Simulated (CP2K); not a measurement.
# CH5BO (SMILES [H]B([H])OC) at PM3

What is the energy difference between two shapes of CH5BO at PM3? 

Program for the calculation: CP2K 2026.2.

### 1 Starting point

CH5BO: 8 atoms, total charge 0, spin state singlet. SMILES: `[H]B([H])OC`. Geometry: relaxed at GFN2-xTB. This is one conformer, not always the lowest.

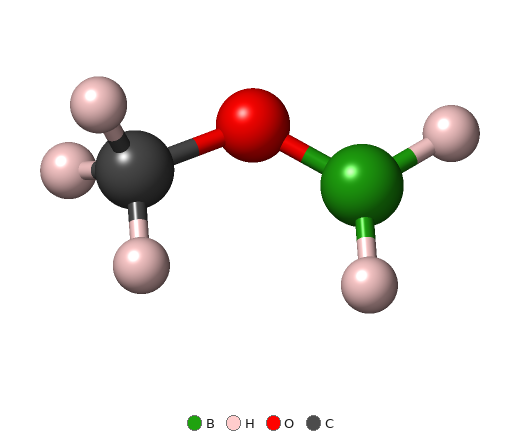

Viewed from a chosen angle; boron green, hydrogen pink, oxygen red, carbon dark grey.

### 2 Energy and gradient at PM3

Contents of gas.inp:

```
&GLOBAL
  PROJECT gas
  RUN_TYPE ENERGY_FORCE
  PRINT_LEVEL MEDIUM
&END

&FORCE_EVAL
  METHOD QUICKSTEP
  &DFT
    &QS
      METHOD PM3
      EPS_DEFAULT 1.0E-10
      &SE
        &COULOMB
          CUTOFF [angstrom] 50
          RC_RANGE [angstrom] 0
        &END
        &EXCHANGE
          CUTOFF [angstrom] 50
          RC_RANGE [angstrom] 0
        &END
      &END
    &END
    &POISSON
      PERIODIC NONE
      POISSON_SOLVER ANALYTIC
    &END
    &SCF
      SCF_GUESS ATOMIC
      EPS_SCF 1.0E-07
      MAX_SCF 50
      &OT
        MINIMIZER DIIS
        PRECONDITIONER FULL_ALL
      &END
      &OUTER_SCF
        EPS_SCF 1.0E-07
        MAX_SCF 5
      &END
    &END
    &PRINT
      &MOMENTS
        PERIODIC F
        REFERENCE COM
        MAX_MOMENT 1
      &END
      &MO_CUBES
        NLUMO 5
        NHOMO -1
        WRITE_CUBE F
      &END
      &HIRSHFELD OFF
      &END
    &END
  &END
  &SUBSYS
    &CELL
      ABC 18.6 19.6 19
      PERIODIC NONE
    &END
    &COORD
      B      9.453115    10.705980    10.288475
      H     10.586785    10.471060    10.047605
      H      9.134955    11.577430    11.004875
      O      8.458325    10.010130     9.768535
      C      8.608775     8.924310     8.890795
      H      8.013215     9.115240     7.995125
      H      8.230825     8.022570     9.379175
      H      9.654035     8.770960     8.607605
    &END
  &END
  &PRINT
    &FORCES ON
    &END
  &END
&END
```

The run is started by

```console
$ OMP_NUM_THREADS=1 cp2k.psmp -i gas.inp -o gas.out
```

The log of the run:

```text
CP2K| version string:                                       CP2K version 2026.2
[...]
 GLOBAL| Method name                                                        CP2K
[...]
 GLOBAL| Run type                                                   ENERGY_FORCE
[...]
                             - Atoms:                                          8
[...]
                             - Spherical basis functions:                     17
[...]
 Number of electrons:                                                         18
[...]
     1 OT DIIS     0.15E+00    0.0     0.37635609       -16.5168490414 -1.65E+01
[...]
     9 OT DIIS     0.15E+00    0.0     0.00000005       -20.1311228137 -1.65E-12
  *** SCF run converged in     9 steps ***
  Core-core repulsion energy [eV]:                            903.69277185577687
  Core Hamiltonian energy [eV]:                              -848.06055193498048
  Two-electron integral energy [eV]:                        -1206.85586053598354
  Electronic energy [eV]:                                   -1451.48848220297236
  Total energy [eV]:                                         -547.79571034719538
  Atomic reference energy [eV]:                               545.22306554552335
  Heat of formation [kcal/mol]:                               -59.32660320387856
[...]
 SE_DIPOLE| Moment [Debye]         -0.50095439       0.93973671       0.77593334
 SE_DIPOLE| Derivative [a.u.]       0.00000000       0.00000000       0.00000000
 *** WARNING in qs_scf_post_se.F:140 :: Printing of MO cube files not ***
 *** implemented for Semi-Empirical method.                           ***
 ENERGY| Total FORCE_EVAL ( QS ) energy [hartree]            -20.131122813704678
 FORCES| Atomic forces [hartree/bohr]
 FORCES|   Atom     x               y               z               |f|
 FORCES|      1  1.68121050E-02 -8.62682498E-03 -7.78271108E-03   2.04362319E-02
 FORCES|      2  6.10629222E-03  2.00895314E-03  1.43011733E-03   6.58543339E-03
 FORCES|      3 -1.98389226E-03  6.44172002E-03  5.32252763E-03   8.58841578E-03
 FORCES|      4 -3.43373444E-02 -5.77423130E-03 -3.40132944E-03   3.49851970E-02
 FORCES|      5  1.43928296E-02  3.48373298E-03  2.83493483E-03   1.50773603E-02
 FORCES|      6 -1.55680471E-03  3.48084095E-03  1.43797003E-04   3.81583179E-03
 FORCES|      7 -9.77258570E-04  4.33412895E-04  3.01739500E-03   3.20118004E-03
 FORCES|      8  1.54407307E-03 -1.44760371E-03 -1.56473126E-03   2.63212881E-03
 FORCES| Sum    -1.38777878E-17  2.77555756E-17  3.46944695E-16
 FORCES| Total atomic force                                       3.48329709E-16
[...]
```

Run time: 1.1 s. Hardware: 1 thread of Arm Neoverse N1, shared host; peak memory 0.14 GiB.

### 3 The distorted shape at the same level

Contents of molecule.inp:

```
&global
    project molecule
    run_type ENERGY_FORCE
    print_level MEDIUM
&end global

&force_eval
    method QUICKSTEP
    &dft
        charge 0
        multiplicity 1
        &qs
            method PM3
            eps_default 1.0E-10
            &se
                &coulomb
                    cutoff [angstrom] 50
                    rc_range [angstrom] 0
                &end coulomb
                &exchange
                    cutoff [angstrom] 50
                    rc_range [angstrom] 0
                &end exchange
            &end se
        &end qs
        &poisson
            periodic NONE
            poisson_solver ANALYTIC
        &end poisson
        &scf
            scf_guess ATOMIC
            eps_scf 1.0E-07
            max_scf 50
            &ot ON
                minimizer DIIS
                preconditioner FULL_ALL
            &end ot
            &outer_scf
                eps_scf 1.0E-07
                max_scf 5
            &end outer_scf
        &end scf
        &print
            &moments
                periodic F
                reference COM
                max_moment 1
            &end moments
            &mo_cubes
                nlumo 5
                nhomo -1
                write_cube F
            &end mo_cubes
            &hirshfeld OFF
            &end hirshfeld
        &end print
    &end dft
    &subsys
        &cell
            abc [angstrom] 18.6 19.6 19
            periodic NONE
        &end cell
        &coord
            B      9.454087    10.698117    10.280202
            H     10.584649    10.469365    10.019806
            H      9.094068    11.595216    10.992054
            O      8.441509     9.990221     9.745182
            C      8.591154     8.891710     8.875152
            H      8.015351     9.105184     8.007946
            H      8.247357     8.004785     9.417038
            H      9.647778     8.752514     8.575840
        &end coord
    &end subsys
    &print
        &forces ON
        &end forces
    &end print
&end force_eval
```

The run is started by

```console
$ OMP_NUM_THREADS=1 cp2k.psmp -i molecule.inp > molecule.out 2>&1
```

The log of the run:

```text
CP2K| version string:                                       CP2K version 2026.2
[...]
 GLOBAL| Method name                                                        CP2K
[...]
 GLOBAL| Run type                                                   ENERGY_FORCE
[...]
                             - Atoms:                                          8
[...]
                             - Spherical basis functions:                     17
[...]
 Number of electrons:                                                         18
[...]
     1 OT DIIS     0.15E+00    0.0     0.37626799       -16.5408725367 -1.65E+01
[...]
     7 OT DIIS     0.15E+00    0.0     0.00000002       -20.1304682691 -5.26E-13
  *** SCF run converged in     7 steps ***
  Core-core repulsion energy [eV]:                            900.11119141270444
  Core Hamiltonian energy [eV]:                              -848.25450265058180
  Two-electron integral energy [eV]:                        -1199.26917609226484
  Electronic energy [eV]:                                   -1447.88909069671422
  Total energy [eV]:                                         -547.77789928400989
  Atomic reference energy [eV]:                               545.22306554552335
  Heat of formation [kcal/mol]:                               -58.91587029681017
[...]
 SE_DIPOLE| Moment [Debye]         -0.61252717       0.93144263       0.69451244
 SE_DIPOLE| Derivative [a.u.]       0.00000000       0.00000000       0.00000000
 *** WARNING in qs_scf_post_se.F:140 :: Printing of MO cube files not ***
 *** implemented for Semi-Empirical method.                           ***
 ENERGY| Total FORCE_EVAL ( QS ) energy [hartree]            -20.130468269148004
 FORCES| Atomic forces [hartree/bohr]
 FORCES|   Atom     x               y               z               |f|
 FORCES|      1 -3.84506949E-03 -8.73213146E-03 -9.66315942E-03   1.35798133E-02
 FORCES|      2  6.44755785E-03  1.46979473E-03  2.00822076E-03   6.91116845E-03
 FORCES|      3  2.77432575E-03 -3.06367774E-03 -1.67934077E-03   4.46129915E-03
 FORCES|      4 -1.82221109E-02  1.46946790E-03  2.70147808E-03   1.84797901E-02
 FORCES|      5  3.42688945E-02  6.61470110E-03  2.23309497E-02   4.14340767E-02
 FORCES|      6 -1.43528982E-02  2.81580256E-03 -1.47530826E-02   2.07746932E-02
 FORCES|      7 -1.85847461E-03  9.90386978E-04 -2.20265435E-03   3.04737271E-03
 FORCES|      8 -5.21222493E-03 -1.56434406E-03  1.25758858E-03   5.58533706E-03
 FORCES| Sum     7.63278329E-17 -2.35922393E-16  1.24900090E-16
 FORCES| Total atomic force                                       2.77642479E-16
[...]
```

Run time: 1.1 s. Hardware: 1 thread of Arm Neoverse N1, shared host; peak memory 0.14 GiB.

### 4 Outcome

Level: PM3.

```
                                                  quantity           value
                                 first shape: total energy    -20.13112 Eh
                                first shape: dipole moment          1.32 D
    first shape: heat of formation at this unrelaxed shape  -59.3 kcal/mol
                     first shape: largest force on an atom      1.799 eV/Å
                             distorted shape: total energy    -20.13047 Eh
                            distorted shape: dipole moment          1.31 D
distorted shape: heat of formation at this unrelaxed shape  -58.9 kcal/mol
                 distorted shape: largest force on an atom      2.131 eV/Å
                    energy change with the atoms displaced        0.018 eV
```

What this shows: With the atoms displaced the energy rises by 0.02 eV (0.4 kcal/mol). The first shape isn't relaxed at this level, so the change isn't measured from a minimum. The largest force (first shape) is 1.80 eV/Å: the shape isn't a stationary point for this species at this level. Mulliken charges (distorted shape) run from -0.35 on O4 to +0.48 on B1.
